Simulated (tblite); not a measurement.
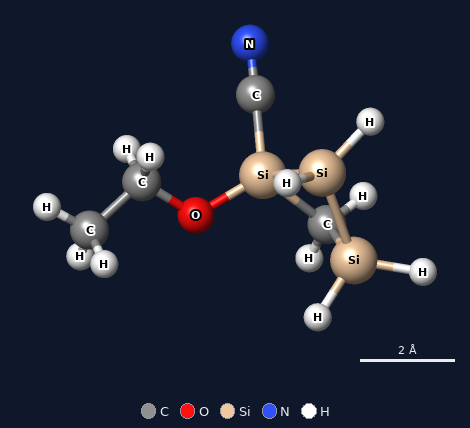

Figure 1. The structure as given in the input (ball-and-stick view, seen at an oblique angle).

## C4H11NOSi3: geometry relaxation (part 1 of 2)

The run: geometry relaxation of C4H11NOSi3, SMILES CCO[Si@]1(C#N)C[SiH2][SiH2]1. Method and program: GFN2-xTB geometry optimisation, gas phase (tblite 0.8.0).

### Input
```
{"job": {"xc": "GFN2-xTB", "basis": "xTB", "kind": "relax"}, "charge": 0, "multiplicity": 1}
C      3.127800    -0.349100    -0.605200
C      1.886500     0.540300    -0.475100
O      1.009200    -0.089800     0.460300
Si    -0.499400     0.599600     0.730300
C     -0.584100     2.454300     0.707300
N     -0.627900     3.614900     0.657300
C     -1.432900    -0.206900     2.197500
Si    -2.127900    -1.610900     1.134200
Si    -2.081700    -0.247500    -0.687400
H      3.833100     0.091300    -1.298400
H      3.604800    -0.484500     0.364400
H      2.835700    -1.345300    -0.962000
H      2.189600     1.523100    -0.083200
H      1.419900     0.649400    -1.449900
H     -0.783800    -0.537300     3.012600
H     -2.213400     0.441000     2.626600
H     -1.201400    -2.764300     1.022700
H     -3.498500    -2.036200     1.548800
H     -3.301100     0.610400    -0.836800
H     -1.559800    -0.841900    -1.945800
```

The first line tells a small driver script what to run in tblite; the rest is the geometry in Å.

Run on 1 CPU thread, shared host.

Command:
```bash
OMP_NUM_THREADS=1 python <driver script> task.json out
```

### Output
```
step      E/eV     max force
  0    -714.76126    2.115
  1    -714.79717    5.761
  2    -714.93860    0.925
  3    -714.98280    0.825
  4    -715.05155    0.438
  5    -715.10202    0.501
  6    -715.13577    0.396
  7    -715.15801    0.342
  8    -715.17856    0.319
  9    -715.19469    0.290
 10    -715.20620    0.249
 11    -715.21647    0.259
 12    -715.22718    0.285
 13    -715.23751    0.269
 14    -715.24613    0.222
 15    -715.25238    0.181
 16    -715.25743    0.182
 17    -715.26205    0.176
 18    -715.26612    0.160
 19    -715.26985    0.149
 20    -715.27341    0.129
 21    -715.27704    0.149
 22    -715.28109    0.152
 23    -715.28540    0.150
 24    -715.28929    0.135
 25    -715.29272    0.129
 26    -715.29619    0.165
 27    -715.30014    0.162
 28    -715.30436    0.152
 29    -715.30780    0.133
 30    -715.31000    0.096
 31    -715.31148    0.258
 32    -715.31331    0.111
 33    -715.31572    0.223
 34    -715.31806    0.255
 35    -715.31957    0.187
 36    -715.32142    0.092
 37    -715.32281    0.107
 38    -715.32386    0.154
 39    -715.32464    0.125
 40    -715.32542    0.062
 41    -715.32620    0.068
 42    -715.32695    0.084
 43    -715.32767    0.078
 44    -715.32846    0.063
 45    -715.32941    0.069
 46    -715.33031    0.062
 47    -715.33095    0.056
 48    -715.33138    0.044
 49    -715.33178    0.049
 50    -715.33218    0.056
 51    -715.33259    0.067
 52    -715.33305    0.054
 53    -715.33354    0.050
 54    -715.33397    0.049
 55    -715.33436    0.076
 56    -715.33477    0.084
 57    -715.33534    0.072
 58    -715.33607    0.079
 59    -715.33678    0.069
 60    -715.33735    0.052
 61    -715.33793    0.055
 62    -715.33876    0.072
 63    -715.33982    0.081
 64    -715.34073    0.070
 65    -715.34125    0.077
 66    -715.34157    0.040
 67    -715.34157    0.040
 68    -715.34173    0.064
 69    -715.34208    0.123
 70    -715.34244    0.055
 71    -715.34272    0.078
 72    -715.34297    0.050
 73    -715.34314    0.036
 74    -715.34334    0.038
 75    -715.34352    0.050
 76    -715.34369    0.036
 77    -715.34384    0.026
 78    -715.34397    0.036
 79    -715.34410    0.035
 80    -715.34420    0.023
 81    -715.34429    0.025
 82    -715.34437    0.025
 83    -715.34445    0.028
 84    -715.34454    0.025
 85    -715.34463    0.021
 86    -715.34471    0.023
 87    -715.34480    0.024
 88    -715.34490    0.024
 89    -715.34502    0.027
 90    -715.34513    0.026
 91    -715.34521    0.023
 92    -715.34528    0.027
 93    -715.34537    0.021
 94    -715.34547    0.031
 95    -715.34559    0.035
 96    -715.34573    0.028
 97    -715.34589    0.036
 98    -715.34607    0.034
 99    -715.34626    0.032
100    -715.34642    0.027
101    -715.34653    0.027
102    -715.34662    0.025
103    -715.34674    0.033
104    -715.34690    0.036
105    -715.34705    0.030
106    -715.34719    0.028
107    -715.34730    0.023
108    -715.34741    0.026
109    -715.34753    0.026
110    -715.34763    0.022
111    -715.34772    0.021
112    -715.34779    0.020
113    -715.34785    0.019
114    -715.34792    0.018
115    -715.34797    0.018
116    -715.34802    0.015
117    -715.34806    0.019
118    -715.34810    0.017
119    -715.34815    0.018
120    -715.34819    0.019
121    -715.34823    0.016
122    -715.34827    0.012
123    -715.34830    0.013
124    -715.34833    0.021
125    -715.34837    0.027
126    -715.34843    0.026
127    -715.34848    0.018
128    -715.34853    0.012
129    -715.34856    0.014
130    -715.34861    0.019
131    -715.34866    0.019
132    -715.34872    0.018
133    -715.34878    0.045
134    -715.34881    0.064
135    -715.34888    0.024
136    -715.34897    0.032
137    -715.34902    0.029
138    -715.34905    0.010
139    -715.34907    0.010
140    -715.34909    0.019
141    -715.34911    0.019
142    -715.34913    0.011
143    -715.34914    0.010
144    -715.34916    0.014
145    -715.34917    0.014
146    -715.34918    0.007
147    -715.34919    0.006
148    -715.34919    0.006
149    -715.34920    0.007
150    -715.34921    0.006
151    -715.34921    0.006
152    -715.34922    0.009
153    -715.34923    0.011
154    -715.34924    0.009
155    -715.34924    0.007
156    -715.34926    0.011
157    -715.34927    0.013
158    -715.34928    0.010
159    -715.34929    0.009
160    -715.34930    0.009
161    -715.34932    0.010
162    -715.34933    0.012
163    -715.34934    0.009
164    -715.34935    0.008
165    -715.34936    0.009
166    -715.34937    0.011
167    -715.34938    0.009
168    -715.34939    0.006
169    -715.34939    0.006
170    -715.34940    0.010
171    -715.34941    0.010
172    -715.34942    0.008
173    -715.34943    0.009
174    -715.34944    0.009
175    -715.34945    0.012
176    -715.34946    0.010
177    -715.34947    0.007
178    -715.34948    0.009
179    -715.34949    0.013
180    -715.34951    0.018
181    -715.34954    0.017
182    -715.34957    0.013
183    -715.34960    0.012
184    -715.34962    0.012
185    -715.34963    0.012
186    -715.34964    0.011
187    -715.34967    0.013
188    -715.34971    0.018
189    -715.34975    0.027
190    -715.34978    0.025
191    -715.34979    0.014
192    -715.34980    0.007
193    -715.34981    0.009
194    -715.34983    0.015
195    -715.34984    0.018
196    -715.34987    0.014
197    -715.34989    0.011
198    -715.34992    0.012
199    -715.34994    0.055
200    -715.34997    0.018
201    -715.35000    0.011
202    -715.35001    0.017
203    -715.35003    0.016
204    -715.35005    0.018
205    -715.35007    0.016
206    -715.35010    0.011
207    -715.35012    0.009
208    -715.35013    0.011
209    -715.35015    0.012
210    -715.35016    0.010
211    -715.35018    0.009
212    -715.35019    0.008
213    -715.35021    0.008
214    -715.35022    0.006
215    -715.35023    0.006
216    -715.35024    0.006
217    -715.35024    0.006
218    -715.35025    0.006
219    -715.35026    0.007
220    -715.35026    0.006
221    -715.35027    0.007
222    -715.35027    0.005
223    -715.35028    0.004
```

### Trajectory as extended XYZ (Å, eV, eV/Å), 12 frames, from step=0 to step=223
```
20
Properties=species:S:1:pos:R:3:forces:R:3 step=0 energy=-714.76126
C     3.1278   -0.3491   -0.6052   -0.3160  -0.3050   0.0570
C     1.8865    0.5403   -0.4751    0.6010  -0.7030   0.8010
O     1.0092   -0.0898    0.4603   -0.9170   1.3280  -0.1240
Si   -0.4994    0.5996    0.7303    0.8460   0.0600  -0.2240
C    -0.5841    2.4543    0.7073    0.4040   2.0520   0.3180
N    -0.6279    3.6149    0.6573   -0.0240  -1.7720  -0.0260
C    -1.4329   -0.2069    2.1975    0.6910   0.0970   0.3780
Si   -2.1279   -1.6109    1.1342   -1.1670  -1.3650   0.2360
Si   -2.0817   -0.2475   -0.6874   -0.3180   0.1430  -1.0590
H     3.8331    0.0913   -1.2984    0.0540   0.0380  -0.0620
H     3.6048   -0.4845    0.3644   -0.0390   0.1230  -0.0470
H     2.8357   -1.3453   -0.9620    0.0570   0.3170   0.0150
H     2.1896    1.5231   -0.0832   -0.2190  -0.1180  -0.1620
H     1.4199    0.6494   -1.4499   -0.2620   0.1000  -0.0470
H    -0.7838   -0.5373    3.0126   -0.1980   0.1180  -0.0020
H    -2.2134    0.4410    2.6266    0.4450  -0.2060  -0.2830
H    -1.2014   -2.7643    1.0227   -0.2520   0.2410   0.2280
H    -3.4985   -2.0362    1.5488    0.4740  -0.0710   0.1200
H    -3.3011    0.6104   -0.8368    0.4950  -0.3440  -0.2110
H    -1.5598   -0.8419   -1.9458   -0.3540   0.2700   0.0920
20
Properties=species:S:1:pos:R:3:forces:R:3 step=20 energy=-715.27341
C     3.0891   -0.3634   -0.5582    0.0270  -0.0460  -0.0140
C     1.9073    0.5878   -0.4442    0.1110  -0.0640   0.0180
O     1.0072    0.1590    0.5441   -0.0650   0.0620  -0.0670
Si   -0.5332    0.6822    0.6682    0.0270   0.0510  -0.0680
C    -0.5203    2.5511    0.8007    0.0000   0.0430   0.0430
N    -0.5475    3.6971    0.7462    0.0040  -0.0160   0.0260
C    -1.3528   -0.2689    2.1072    0.0720   0.0100   0.0950
Si   -2.2278   -1.6909    1.1353   -0.0030   0.0300   0.0330
Si   -2.0855   -0.3072   -0.7694    0.0220  -0.0390  -0.0140
H     3.8132    0.0395   -1.2590    0.0150   0.0700  -0.0620
H     3.5794   -0.4866    0.4025   -0.0650  -0.0060   0.0790
H     2.7730   -1.3381   -0.9211   -0.0770  -0.0080   0.0780
H     2.2641    1.5917   -0.1808   -0.0490  -0.0150  -0.0400
H     1.3908    0.6458   -1.4098   -0.0010   0.0650  -0.0010
H    -0.6946   -0.5901    2.9102    0.0500  -0.0520  -0.0450
H    -2.0895    0.3839    2.5789   -0.0040  -0.0470  -0.0490
H    -1.3699   -2.8832    1.1447    0.0360  -0.0020  -0.0540
H    -3.4647   -2.1320    1.7834   -0.1110   0.0500   0.0080
H    -3.2536    0.5340   -1.0638   -0.0280  -0.0200   0.0200
H    -1.6899   -0.8010   -2.0968    0.0390  -0.0640   0.0110
20
Properties=species:S:1:pos:R:3:forces:R:3 step=40 energy=-715.32542
C     3.0400   -0.3691   -0.5095    0.0360  -0.0250   0.0130
C     1.9171    0.6520   -0.4982   -0.0110   0.0180  -0.0330
O     0.9655    0.2734    0.4540    0.0180  -0.0180   0.0000
Si   -0.5816    0.7458    0.6006   -0.0300  -0.0030   0.0400
C    -0.5569    2.6028    0.8807   -0.0350   0.0380  -0.0340
N    -0.5240    3.7485    0.9357   -0.0250  -0.0470   0.0260
C    -1.2545   -0.2924    2.0673   -0.0190  -0.0070  -0.0220
Si   -2.2368   -1.6740    1.1393   -0.0110  -0.0140   0.0180
Si   -2.0963   -0.3587   -0.8008   -0.0140  -0.0010   0.0150
H     3.8109   -0.0815   -1.2184   -0.0120   0.0200  -0.0040
H     3.4738   -0.4392    0.4837    0.0410  -0.0020   0.0210
H     2.6488   -1.3449   -0.7818   -0.0100  -0.0410  -0.0250
H     2.3019    1.6454   -0.2411    0.0120   0.0250   0.0140
H     1.4475    0.7224   -1.4871   -0.0050  -0.0240  -0.0190
H    -0.5006   -0.6603    2.7586    0.0270  -0.0110  -0.0280
H    -1.9342    0.3156    2.6638   -0.0090  -0.0050   0.0130
H    -1.4869   -2.9391    1.1182   -0.0030   0.0390   0.0220
H    -3.5163   -1.9814    1.7915    0.0050   0.0210   0.0030
H    -3.2977    0.3990   -1.1764    0.0220   0.0050  -0.0240
H    -1.6250   -0.9537   -2.0619    0.0200   0.0310   0.0050
20
Properties=species:S:1:pos:R:3:forces:R:3 step=60 energy=-715.33735
C     3.0419   -0.3828   -0.5010    0.0100  -0.0020  -0.0110
C     1.9206    0.6451   -0.5238    0.0220   0.0110  -0.0090
O     0.9610    0.3092    0.4354    0.0410  -0.0040   0.0130
Si   -0.5912    0.7618    0.5860    0.0270  -0.0080   0.0200
C    -0.6478    2.6053    0.9249   -0.0010   0.0010  -0.0320
N    -0.6954    3.7442    1.0505   -0.0170   0.0340   0.0150
C    -1.2129   -0.2998    2.0550   -0.0080  -0.0370  -0.0120
Si   -2.2728   -1.6318    1.1492   -0.0090  -0.0420  -0.0070
Si   -2.0811   -0.3607   -0.8187   -0.0040   0.0140   0.0220
H     3.8097   -0.1128   -1.2204   -0.0050   0.0120  -0.0230
H     3.4882   -0.4263    0.4894   -0.0310   0.0180   0.0040
H     2.6537   -1.3676   -0.7476   -0.0200  -0.0040  -0.0030
H     2.3163    1.6420   -0.2953   -0.0010   0.0170  -0.0010
H     1.4539    0.6885   -1.5165    0.0240  -0.0320   0.0040
H    -0.4102   -0.7307    2.6481    0.0030   0.0310   0.0420
H    -1.8192    0.2912    2.7396    0.0140  -0.0060   0.0100
H    -1.5787   -2.9268    1.1638   -0.0100  -0.0110  -0.0090
H    -3.5565   -1.8587    1.8217   -0.0340   0.0120  -0.0120
H    -3.2648    0.3761   -1.2788    0.0120   0.0050  -0.0120
H    -1.5197   -0.9547   -2.0432   -0.0130  -0.0100  -0.0010
```

Cost: the GFN2-xTB geometry optimisation behind this (20 atoms in its input) took 2.1 s (wall time) on one thread of Arm Neoverse V2. The machine was shared with other jobs, which can slow a run.
